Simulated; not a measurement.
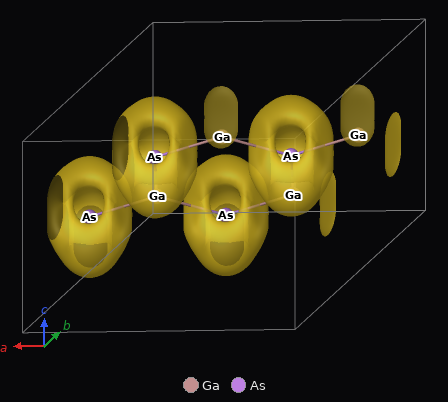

*GaAs (slab). Isosurface of the electron localisation function at 0.65 (yellow), seen at an oblique angle. Only the valence region is drawn (cores and ρ < 0.01 e/Å³ removed). Sticks mark near contacts.*

A point of a scan over the structure, not its minimum; PAW files of the earlier set (soft_1).

Level of theory: DFT PBE+D3(BJ), scalar-relativistic, plane waves, PAW.

Core electrons are frozen (PAW), and the valence fields are smoothed inside the atomic spheres.

Identify the bonds, lone pairs and shells in this picture.

Answer. At this value the surface marks out one region on As in which the atom's valence shell and bonds are merged, counted in one cell of 2 atoms. Counts are for one cell; the picture repeats the cell along the surface. Profiles from the grid: Ga–As (2.29 Å): the ELF is about 0.70 at the midpoint.

Metal or insulator at this level of theory?

Answer. It is gapped, with a Kohn–Sham gap of 0.67 eV on the k-point mesh, an upper bound to the gap of this method.

Timing: the PBE+D3(BJ) single point behind this (2 atoms in its input) took 9.2 s of wall time on one thread of Arm Neoverse V2, with a peak memory of 0.47 GiB. Command: `dft run input.yaml --threads 1 --pin off --max-ram 3072MiB --backend cpu --events-out ev --progress --plain --runs-dir out`. The host was shared, and the program was a development build.
